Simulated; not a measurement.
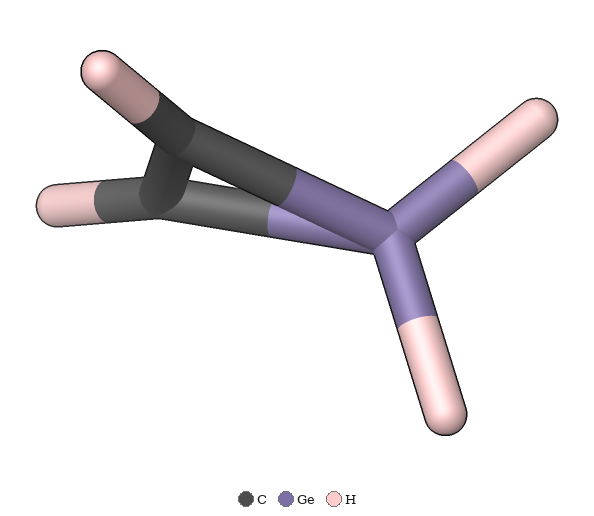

The geometry was computed by an optimisation with PBE0-D4/def2-TZVP. No frequency run is at hand to confirm it as a minimum. Method: RKS PBE0-D4/def2-TZVPP.

Predict the main results.

The species is C2H4Ge (`[CH]1=[CH][GeH2]1`).
- HOMO energy (Kohn–Sham orbital): −6.97 eV
- LUMO energy (Kohn–Sham orbital): −0.09 eV
- HOMO–LUMO gap: 6.88 eV
- dispersion correction: −9.4 kJ/mol

Time and hardware: the PBE0-D4/def2-TZVPP run behind this (7 atoms in its input) needed 2.3 s of wall time on 2 threads of Arm Neoverse V1. The host was shared with other jobs. The program was a development build.
